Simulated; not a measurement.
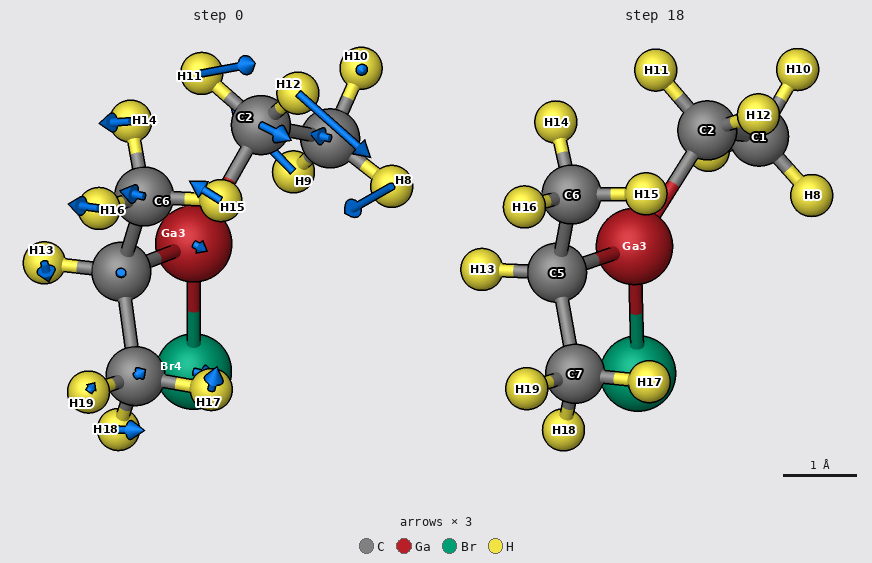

The structure of C5H12BrGa before (left) and after (right) a relaxation, at one scale. The blue arrows give the displacements, magnified 3 times.

A ball-and-stick model, seen from a free direction.

The start comes from PBE-D4/def2-SVP.

The calculation used RKS PBE0-D4/def2-TZVP. (force threshold 0.005 eV/Å; at most 150 steps)

Q: What changed between the two?

A: The largest move after the best rigid fit is that of H12, 0.45 Å. By element the largest moves are H 0.45 Å, C 0.19 Å, Br 0.12 Å, Ga 0.08 Å. Near-neighbour distances that change, for instance: Ga3–Br4 2.348 → 2.327 Å, C2–H11 1.115 → 1.097 Å, Ga3–C5 1.999 → 1.982 Å, C5–H13 1.116 → 1.099 Å. The energy falls by 0.072 eV in 18 geometry steps. The largest force component goes from 0.55 to 0.0035 eV/Å. The forces were under the threshold at step 3 (counted from 0), but the run went on from there. The run took about 25 s of wall time on a shared GPU.

Hardware: one NVIDIA H100 GPU, with 4 threads (processor not recorded). The GPU was shared, and the program was a development build.
